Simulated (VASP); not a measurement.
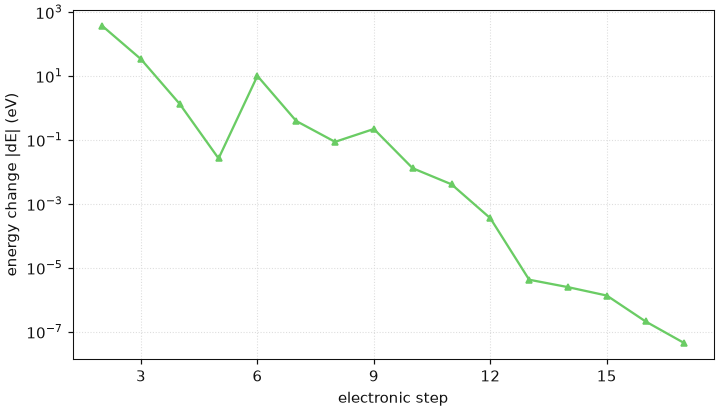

The plot shows the electronic steps of a calculation: energy change |dE|.

SrTiO$_{3}$ (5 atoms in the cell), run with VASP.

INCAR
```
ENCUT = 520.000000
SIGMA = 0.020000
EDIFF = 1.00e-07
GGA = PE
PREC = Accurate
IBRION = -1
ISIF = 2
ISMEAR = -1
NSW = 0
LCHARG = .FALSE.
LWAVE = .FALSE.
LREAL = .FALSE.
NBANDS = 60
LASPH = .FALSE.
NELM = 95
```

KPOINTS
```
KPOINTS created by Atomic Simulation Environment
0
Monkhorst-Pack
6 6 6
0 0 0
```

POSCAR
```
Sr Ti O
 1.0000000000000000
     3.9849885316000000    0.0000000000000000    0.0000000000000000
     0.0000000000000000    3.9849885316000000    0.0000000000000000
     0.0000000000000000    0.0000000000000000    3.9849885316000000
 Sr  Ti  O
   1   1   3
Cartesian
  0.0000000000000000  0.0000000000000000  0.0000000000000000
  1.9924942657999998  1.9924942657999998  1.9924942657999998
  1.9924942657999998  1.9924942657999998  0.0000000000000000
  1.9924942657999998  0.0000000000000000  1.9924942657999998
  0.0000000000000000  1.9924942657999998  1.9924942657999998
```

**Was self-consistency reached?**

Converged, in 17 steps. The energy change falls unevenly and jumps up by a factor of two or more twice on the way down, most sharply at step 6 (by a factor of about 400). The jump at step 6 comes where the charge density, held fixed for the first 5 steps, starts to be updated.

**What is the energy change at the start and at the end?**

It starts near 400 and ends near 4 × 10⁻⁸ eV.

Cost: the VASP run behind this (5 atoms in its input) took 40 s (wall time) on one MPI rank of Intel Xeon Platinum 8488C. Command: `mpirun -np 1 vasp_std`. The host was shared with other jobs, which can slow a run.
